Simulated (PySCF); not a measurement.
**Two runs on SiH₄**

System: SiH₄.
Method of run A: RKS PBE0-D4/def2-TZVPP, density fitting (PySCF 2.14.0).

The geometry comes from this level: PBE0-D4/def2-TZVP. Text and figures count atoms from 1; the logs count them from 0 in places.

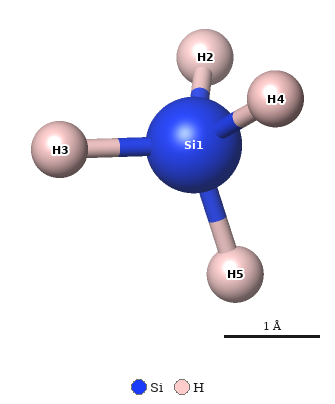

**Figure 1.** The input geometry (ball-and-stick view, seen at a tilt; atoms are numbered from 1 in the order of the input). Bond lengths as drawn: H–Si 1.48 Å.

The input, run A:
```python
import json, numpy as np
from pyscf import gto, scf, dft, mp, cc
EV, BOHR = 27.211386245988, 0.529177210903
mol = gto.M(atom="""
Si 1.590576 -0.059424 0.993125
H 0.289591 0.435011 1.510159
H 2.627393 0.081790 2.046608
H 1.983967 0.734782 -0.198054
H 1.461531 -1.489205 0.614273
""", basis="def2-tzvpp", charge=0, spin=0, max_memory=8670, verbose=0)
def mean_field(mol, dm=None):
    mf = dft.RKS(mol, xc="pbe0").density_fit()
    mf.conv_tol = 1e-9; mf.grids.level = 4
    mf.kernel(dm0=dm)
    if not mf.converged: mf = mf.newton().run(mf.mo_coeff, mf.mo_occ)
    assert mf.converged
    return mf
def d4(mol):
    from pyscf.dispersion.dftd4 import DFTD4Dispersion
    real = gto.M(atom=[(mol.atom_pure_symbol(i), mol.atom_coord(i)) for i in range(5)], unit='B', charge=mol.charge, spin=None, basis='def2-svp', verbose=0)
    r = DFTD4Dispersion(real, xc="pbe0", atm=True).get_dispersion(grad=True); return r["energy"], r["gradient"]
def energy_and_gradient(mol, dm=None):
    mf = mean_field(mol, dm); e, g = d4(mol)
    return mf, (mf.e_tot + e) * EV, (mf.nuc_grad_method().kernel()[:5] + g) * EV / BOHR
out = {}
mf = mean_field(mol); e = d4(mol)[0]
out.update(energy=(mf.e_tot + e) * EV, converged=True, dispersion=e * EV)
out['s2'] = mf.spin_square()[0]; out['nelec'] = mol.nelec
print(f"Total energy {out['energy']:.6f} eV, <S^2> {out['s2']:.4f}")
json.dump(out, open("out.json", "w"), default=float)
```

Launched with:
```bash
OMP_NUM_THREADS=4 python run.py
```

Hardware: 4 threads of Intel Xeon, 31 GiB of memory available, shared host.

Output (run A):
```
Total energy -7939.137388 eV, <S^2> 0.0000
```

For run B the input was changed thus:
```diff
-    mf = dft.RKS(mol, xc="pbe0").density_fit()
+    mf = dft.RKS(mol, xc="pbe").density_fit()
-    r = DFTD4Dispersion(real, xc="pbe0", atm=True).get_dispersion(grad=True); return r["energy"], r["gradient"]
+    r = DFTD4Dispersion(real, xc="pbe", atm=True).get_dispersion(grad=True); return r["energy"], r["gradient"]
```

Predict how the results change.

The total energies belong to different models, so their difference says nothing on which is more stable or more accurate. The functional changes from PBE0 to PBE.

Output (run B):
```
Total energy -7938.199472 eV, <S^2> 0.0000
```

The two runs side by side:

| quantity | run A | run B |
| --- | --- | --- |
| outcome | converged | converged |
| total energy (hartree) | −291.757918 | −291.723450 |
| basis functions | 98 | 98 |
| wall time (shared host) | 1.3 s | 1.4 s |
